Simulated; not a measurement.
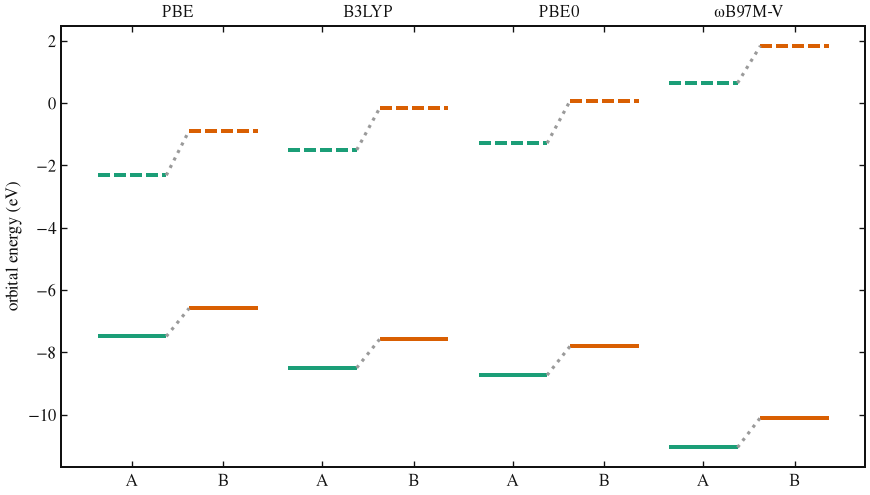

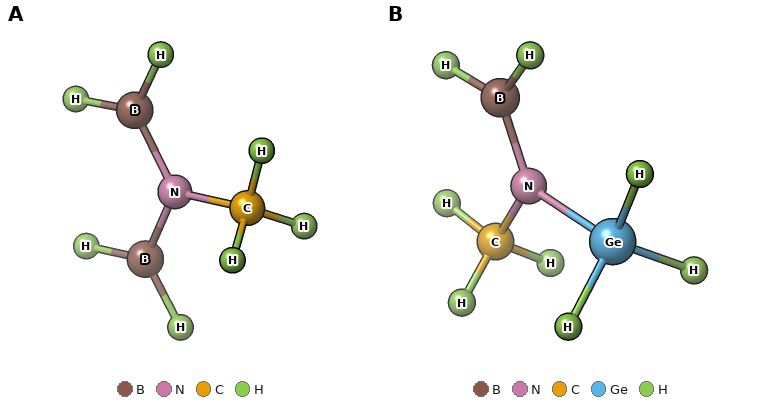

One change: A, CH₇B₂N (SMILES BN(B)C), becomes B, CH₈BGeN (SMILES B[N](C)[GeH3]). BH₂ on N is replaced by GeH₃. HOMO (solid) and LUMO (dashed) computed in def2-TZVPP at PBE0-D4/def2-TZVP geometries, both minima by their frequencies, gas phase. Empty levels above zero depend strongly on the basis.

What does the change do to HOMO and LUMO?

Answer. PBE: the HOMO rises by 0.90 eV, the LUMO rises by 1.44 eV, and the separation goes from 5.17 to 5.70 eV. B3LYP: the HOMO rises by 0.92 eV, the LUMO rises by 1.34 eV, and the separation goes from 7.00 to 7.41 eV. PBE0: the HOMO rises by 0.93 eV, the LUMO rises by 1.35 eV, and the separation goes from 7.45 to 7.87 eV. ωB97M-V: the HOMO rises by 0.96 eV, the LUMO rises by 1.19 eV, and the separation goes from 11.70 to 11.93 eV.

Do the functionals agree on the effect?

Answer. They agree on the direction for both levels; the HOMO shift lies between 0.90 and 0.96 eV and the LUMO shift between 1.19 and 1.44 eV, while the separations themselves differ by up to 6.5 eV between functionals.
